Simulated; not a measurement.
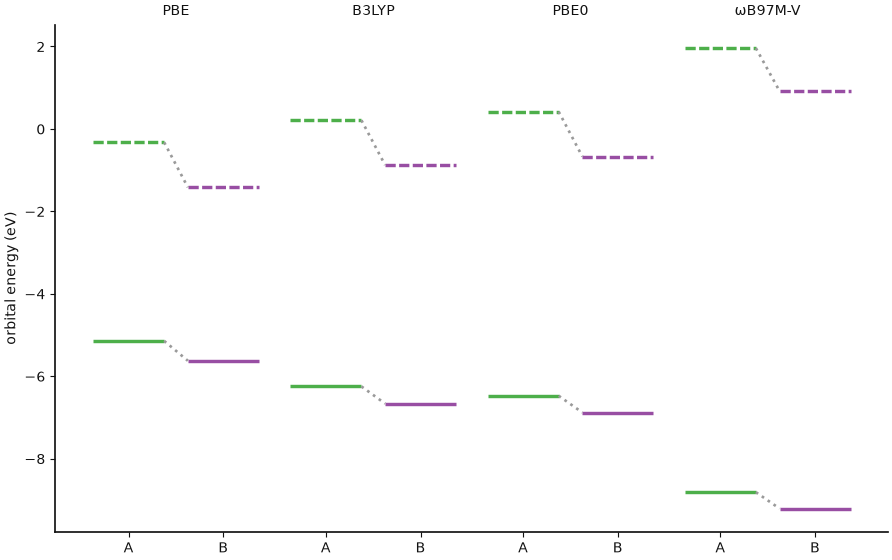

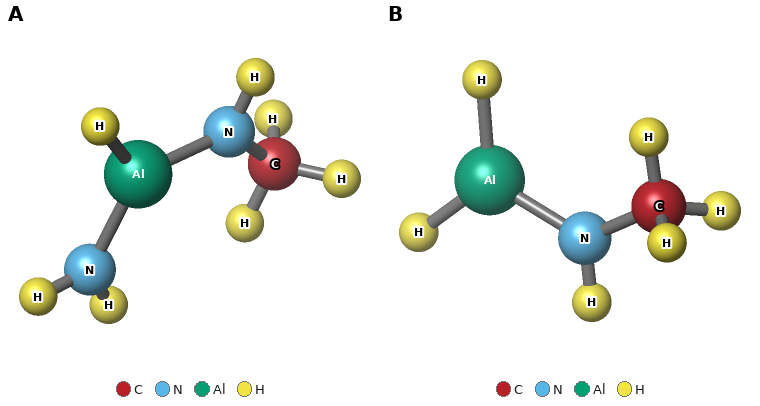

One change: A, CH₇AlN₂ (SMILES C[NH][AlH][NH2]), becomes B, CH₆AlN (SMILES C[NH][AlH2]). NH₂ on Al is replaced by H. HOMO (solid) and LUMO (dashed) computed in def2-TZVPP at PBE0-D4/def2-TZVP geometries, both minima by their frequencies, gas phase. Empty levels above zero depend strongly on the basis.

What does the change do to HOMO and LUMO?

Answer. PBE: the HOMO falls by 0.48 eV, the LUMO falls by 1.09 eV, and the separation goes from 4.82 to 4.21 eV. B3LYP: the HOMO falls by 0.42 eV, the LUMO falls by 1.09 eV, and the separation goes from 6.46 to 5.79 eV. PBE0: the HOMO falls by 0.41 eV, the LUMO falls by 1.09 eV, and the separation goes from 6.90 to 6.21 eV. ωB97M-V: the HOMO falls by 0.40 eV, the LUMO falls by 1.04 eV, and the separation goes from 10.77 to 10.13 eV.

Do the functionals agree on the effect?

Answer. They agree on the direction for both levels; the HOMO shift lies between −0.48 and −0.40 eV and the LUMO shift between −1.09 and −1.04 eV, while the separations themselves differ by up to 6.0 eV between functionals.

Note: one conformer of each flexible molecule.
